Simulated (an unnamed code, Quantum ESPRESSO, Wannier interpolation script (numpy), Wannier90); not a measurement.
# 1T MnS2 monolayer: anomalous Hall and Nernst conductivities from Wannier functions, part 3 of 3

Aim: the intrinsic anomalous Hall and Nernst conductivities of 1T MnS2 monolayer, and how far they are converged.

Quantum ESPRESSO and Wannier90; PBE with U = 4 eV on Mn, plane waves, spinors with spin–orbit coupling; Wannier interpolation.

So far. Step 4 (Self-consistent run): The run ends ferromagnetic, in the typed pattern.

**10. Hall conductivity by postw90**

Level of this step: PBE+U plane-wave DFT on spinors with spin-orbit coupling, PseudoDojo norm-conserving fully relativistic potentials; Wannier interpolation, rigid bands, intrinsic parts; majority spin along the axis (Wannier90).

postw90 sums the same curvature point by point at zero temperature, here on a coarse mesh as a check of size and sign.

Input file w.win:

```
(the same file with)
berry = true
berry_task = ahc
berry_kmesh = 50 50 1
berry_curv_adpt_kmesh = 3
berry_curv_adpt_kmesh_thresh = 200
fermi_energy_min = -2.2257
fermi_energy_max = -0.2257
fermi_energy_step = 0.1
```

The run is started by

```
> OMP_NUM_THREADS=1 mpirun -n 4 postw90.x w > ahc.out
```

The program printed:

```text
[excerpt: banners, tables of k-points and intermediate centres left out]
                                    SYSTEM
                                    ------
                              Lattice Vectors (Ang)
                    a_1     3.497600   0.000000   0.000000
                    a_2    -1.748800   3.029011  -0.000000
                    a_3     0.000000  -0.000000  15.820000
                   Unit Cell Volume:     167.60135  (Ang^3)
                        Reciprocal-Space Vectors (Ang^-1)
                    b_1     1.796427   1.037168   0.000000
                    b_2    -0.000000   2.074336   0.000000
                    b_3    -0.000000   0.000000   0.397167
 *----------------------------------------------------------------------------*
 |   Site       Fractional Coordinate          Cartesian Coordinate (Ang)     |
 +----------------------------------------------------------------------------+
 | mn   1   0.00000   0.00000   0.50000   |    0.00000   0.00000   7.91000    |
 | s    1   0.33333   0.66667   0.58291   |   -0.00000   2.01934   9.22167    |
 | s    2   0.66667   0.33333   0.41709   |    1.74880   1.00967   6.59833    |
 *----------------------------------------------------------------------------*
 *-------------------------------- POSTW90 -----------------------------------*
 |  Number of Wannier Functions               :                28             |
 |  Number of electrons per state             :                 1             |
 |  Scissor shift applied to conduction bands :             0.000             |
 |  Number of valence bands                   :       not defined             |
 |  Fermi energy     :      21 steps from   -2.226 to   -0.226 eV             |
 |  Output verbosity (1=low, 5=high)          :                 1             |
[... cut ...]
 ==========     0.0081     0.0376   -14.2054
 Fermi energy (ev):   -1.2257
  Points triggering refinement:    0( 0.00%)
 AHC (S/cm)       x          y          z
 ==========    -0.0504     0.0412    -4.4285
 Fermi energy (ev):   -1.1257
  Points triggering refinement:    0( 0.00%)
 AHC (S/cm)       x          y          z
 ==========    -0.0308     0.0844    -8.6580
 Fermi energy (ev):   -1.0257
  Points triggering refinement:    0( 0.00%)
 AHC (S/cm)       x          y          z
 ==========     0.0360    -0.0125   -17.1550
 Fermi energy (ev):   -0.9257
  Points triggering refinement:    2( 0.08%)
 AHC (S/cm)       x          y          z
 ==========    -0.2347     0.7940  -179.6054
 Fermi energy (ev):   -0.8257
  Points triggering refinement:    0( 0.00%)
 AHC (S/cm)       x          y          z
 ==========    -0.3459     0.1368   -62.7625
 Fermi energy (ev):   -0.7257
  Points triggering refinement:    0( 0.00%)
 AHC (S/cm)       x          y          z
 ==========     1.3380    -0.7820  -111.9704
 Fermi energy (ev):   -0.6257
  Points triggering refinement:    0( 0.00%)
 AHC (S/cm)       x          y          z
 ==========     0.1615     0.0408    43.5852
 Fermi energy (ev):   -0.5257
  Points triggering refinement:    4( 0.16%)
 AHC (S/cm)       x          y          z
 ==========    -0.0422     0.2130   112.0571
 Fermi energy (ev):   -0.4257
  Points triggering refinement:    0( 0.00%)
 AHC (S/cm)       x          y          z
 ==========     0.0719     0.1547    -7.7900
 Fermi energy (ev):   -0.3257
  Points triggering refinement:    0( 0.00%)
 AHC (S/cm)       x          y          z
 ==========     0.0731     0.0695   -23.9474
 Fermi energy (ev):   -0.2257
  Points triggering refinement:    0( 0.00%)
 AHC (S/cm)       x          y          z
 ==========     0.0386     0.0251   -43.1910
 *===========================================================================*
 *===========================================================================*
 All done: postw90 exiting
```

T = 0 K, mesh [50, 50, 1]. The anomalous Hall conductivity, xy by shift of the Fermi energy, zero at the Fermi energy typed for the model:

| shift of the Fermi energy (eV) | anomalous Hall conductivity, xy (e²/h) |
| --- | --- |
| -1.000 | -1.37 |
| -0.900 | 0.035 |
| -0.800 | 0.642 |
| -0.700 | -0.783 |
| -0.600 | -0.163 |
| -0.500 | -0.234 |
| -0.400 | -0.192 |
| -0.300 | -0.334 |
| -0.200 | -0.607 |
| -0.100 | -0.058 |
| 0.000 | -0.018 |
| 0.100 | -0.036 |
| 0.200 | -0.07 |
| 0.300 | -0.733 |
| 0.400 | -0.256 |
| 0.500 | -0.457 |
| 0.600 | 0.178 |
| 0.700 | 0.458 |
| 0.800 | -0.032 |
| 0.900 | -0.098 |
| 1.000 | -0.176 |

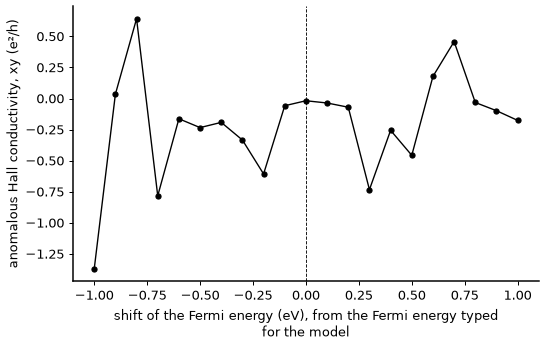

Anomalous Hall conductivity, xy against shift of the Fermi energy.

The scan is centred on the Fermi energy typed for the model. At zero temperature and on this coarse mesh it is a rough check.

**11. Sums over the zone**

Now the model is summed over the zone. Several meshes show the convergence; the finer ones use the symmetry of the state to skip equivalent points.

A script takes Wannier90's subspace and gauge as they are, with no iterations of its own, and reads the exact spin matrices. Pairs of states closer than 0.02 eV are damped in the spin and orbital sums (the key broadening serves the optics alone). Meshes are rounded to multiples of the Wannier mesh, and the results are averaged over the point group, which imposes its zeros and equalities. The cell holds 15.8 Å along the normal, vacuum included. Logs give S/cm of that cell; tables and results give the sheet's conductance, and components with a current or field along the normal have no meaning. The axis is that of the majority spin, which the programs print as a positive magnetization.

Input file berry.in:

```
seed = w
model = wannier90
reduce_mesh = true
fermi_energy = -1.22572
temperature = 300
threads = 4
moments = -0.000 -0.000 3.683  0.000 -0.000 -0.351  0.000 -0.000 -0.351
meshes = 55 55 1  115 115 1  175 175 1
outer_window = -15.4 19.73
frozen_window = -15.4 1.86
broadening = 0.2
plane = -0.5 -0.5 -0.0  1 0 0  0 1 0
plane_points = 61
```

The run is started by

```
> python berry.py berry.in
```

The program printed:

```text
Wannier interpolation of Berry-phase quantities

 bands 94, functions 28, k-points 25 (5 5 1), neighbours 8
 states in the outer window: 78 to 92; frozen: 24 to 24
 subspace: Omega_I = 25.8606 A^2 [...]; least singular value of the projections 3.87e-01; [...]; share on the trial orbitals 0.9754
 total spread 30.4438 A^2
   n      centre (A)                     spread (A^2)
   1    0.0000    0.0000    7.9100     2.2792
   2    0.0000    0.0000    7.9100     2.4678
   3    0.0000    0.0000    7.9100     0.5644
   4    0.0000    0.0000    7.9100     0.9383
   5    0.0000    0.0000    7.9100     0.5746
   6    0.0000    0.0000    7.9100     0.7676
[...]
sums are averaged over 12 operations of the point group (6 with time reversal)
 model ready after 1 s

 anomalous Hall conductivity at the Fermi level (S/cm)
   mesh            T = 0: yz          zx          xy    |  T: yz          zx          xy       seconds   points summed
   55   55    1          0.0         0.0        -2.8  |         0.0         0.0        -4.5       1.2      3025
  115  115    1          0.0         0.0        -3.3  |         0.0         0.0        -4.4       0.6      1400
  175  175    1          0.0         0.0        -3.5  |         0.0         0.0        -4.4       1.2      3000
 mesh 55 55 1: spin Hall z:xy x:yz y:zx       2.5      -1.3      -1.2; orbital    -302.5    -129.0    -157.1; Nernst   0.000   0.000  -0.009
 mesh 115 115 1: spin Hall z:xy x:yz y:zx       2.5      -1.3      -1.2; orbital    -301.6    -129.1    -157.9; Nernst   0.000   0.000  -0.008
 mesh 175 175 1: spin Hall z:xy x:yz y:zx       2.5      -1.3      -1.2; orbital    -301.6    -129.1    -157.9; Nernst   0.000   0.000  -0.009
 largest part removed by the averaging on the shifted mesh 55 55 1 (noise of model and mesh): ahc 0, shc 0, ohc 6

 at the Fermi level, T = 300 K: states below 19.039, density of states 0.794 /eV a cell
 anomalous Nernst conductivity yz zx xy (A/(m K)):     0.000     0.000    -0.009
 plasma energies xx yy zz (eV):    0.878    0.878    0.000
 spin moment of the model (muB):    0.000    0.000    3.039
 orbital moment about the atoms (muB):   0.0000   0.0000   0.0049
 spin Hall conductivity ((hbar/e) S/cm); rows current, columns field
   x         0.2        0.0        0.0
             0.0       -0.2       -1.3
             0.0        1.2        0.0
   y         0.0       -0.2        1.3
            -0.2        0.0        0.0
            -1.2        0.0        0.0
   z         0.0        2.5        0.0
            -2.5        0.0        0.0
             0.0        0.0        0.0
 orbital (atom-centred) Hall conductivity ((hbar/e) S/cm); rows current, columns field
   x        19.6        0.0        0.0
             0.0      -19.6     -129.1
             0.0      157.9        0.0
   y         0.0      -19.6      129.1
           -19.6        0.0        0.0
          -157.9        0.0        0.0
   z         0.0     -301.6        0.0
           301.6        0.0        0.0
             0.0        0.0        0.0
[...]
curvature map on 61 x 61 points: largest |Omega| x y z (A^2)        0.2        0.2        1.8

 done after 6 s
```

It took 6.2 s on 4 threads; peak memory 0.19 GiB.

The coarse mesh showed a gap, so the Fermi energy was left as typed; on the dense mesh the bands cross it and the electron count is off, so these sums are not taken as properties.

Numbers from this step:

```
least singular value of the projections            : 0.3869
miss along the path near the Fermi energy, r.m.s.  : 0.0109 eV
miss along the path near the Fermi energy, largest : 0.0451 eV
```

**12. Summary of results**

```
Hall conductivities : none obtained
```

In words: No Hall value is taken from this chain: the electron count at the typed Fermi energy is off, as told above.

[Logs and program files are shortened in this print: banners, set-up blocks, solver, clock and traceback lines can be left out without a mark of their own.]

[Logs are printed without paths, hosts, clocks, repeated set-up lines and the standing remarks that a program may print on its own settings, such as how far it seeks lower states.]

[Hosts, paths, dates, database ids (printed as entryN), source tags and the programs' standing remarks are cut or masked in the printed files.]

[Where a cell is said to come from a database of computed structures, the database is the Materials Project.]

[Lattice constants of own cells that a recipe calls measured were typed without a cited source.]

[This study's Quantum ESPRESSO runs used version 7.5.]
